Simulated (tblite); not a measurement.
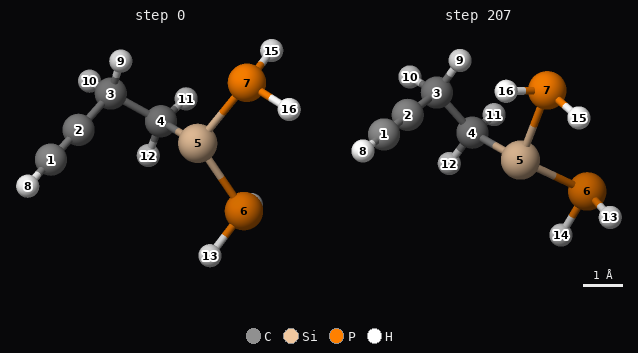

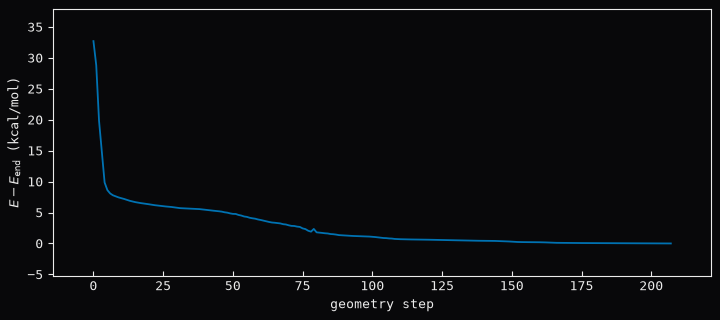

First and last geometry of a relaxation of C4H9P2Si (multiplicity 2), with the history of the run. The picture is a ball-and-stick view, seen face on.

All numbers below come from tblite 0.8.0, GFN2-xTB geometry optimisation, gas phase. 

Q: Read the history and describe the run.

A: It converged. After 207 geometry steps the energy has fallen by 32.7 kcal/mol. The largest move after the best rigid fit is that of H16, 2.68 Å. By element the largest moves are H 2.68 Å, P 1.34 Å, C 0.93 Å, Si 0.68 Å. Among the contacts that change: P7–H16 1.481 → 1.383 Å, P6–H13 1.463 → 1.384 Å, Si5–P7 2.190 → 2.268 Å, P6–H14 1.454 → 1.383 Å. Among the angles between lasting bonds that change: Si5–P7–H15 114.0° → 95.5°, H13–P6–H14 107.4° → 92.6°, H15–P7–H16 105.9° → 92.8°. Among other motions, groups turn about Si5–P7 by about 135°, C4–Si5 by about 40°. Cost: 1.5 s on 1 thread of Arm Neoverse V2 (shared host).
